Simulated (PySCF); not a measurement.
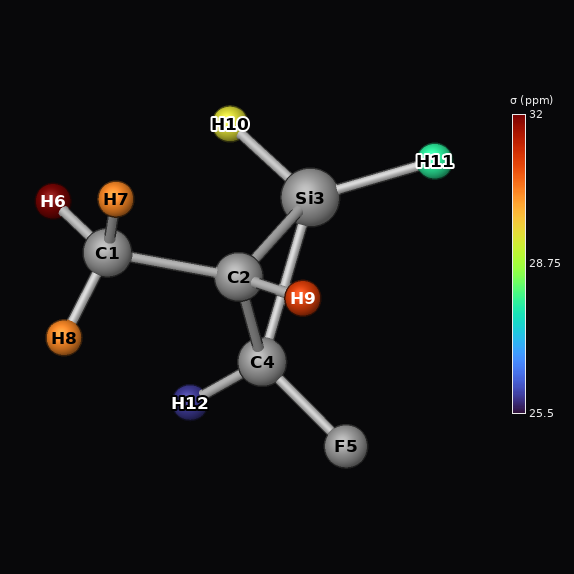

Atoms are coloured by their isotropic NMR shieldings (H only, the others grey). Geometry: a frame of a GFN2-xTB molecular-dynamics simulation, not a minimum. Level of theory: GIAO PBE0/pcSseg-1 NMR shielding, non-relativistic, gas phase (PySCF 2.14.0).

**Which H atom is the most shielded (lowest chemical shift)?**

H6 (31.99 ppm).

**Which H atom is the least shielded (highest chemical shift)?**

H12 (25.86 ppm).

**How wide is the range of H shifts?**

6.13 ppm.

Give the isotropic NMR shieldings of the H atoms atom by atom.

| atom | σ (ppm) |
| --- | --- |
| H6 | 31.99 |
| H7 | 30.28 |
| H8 | 30.27 |
| H9 | 31.00 |
| H10 | 29.36 |
| H11 | 27.90 |
| H12 | 25.86 |

Time and hardware: the PBE0/pcSseg-1 NMR shielding run behind this (12 atoms in its input) took 6.2 s (wall time) on one thread of AMD EPYC 9R14, with a peak memory of 0.64 GiB. The host was shared with other jobs, which can slow a run.
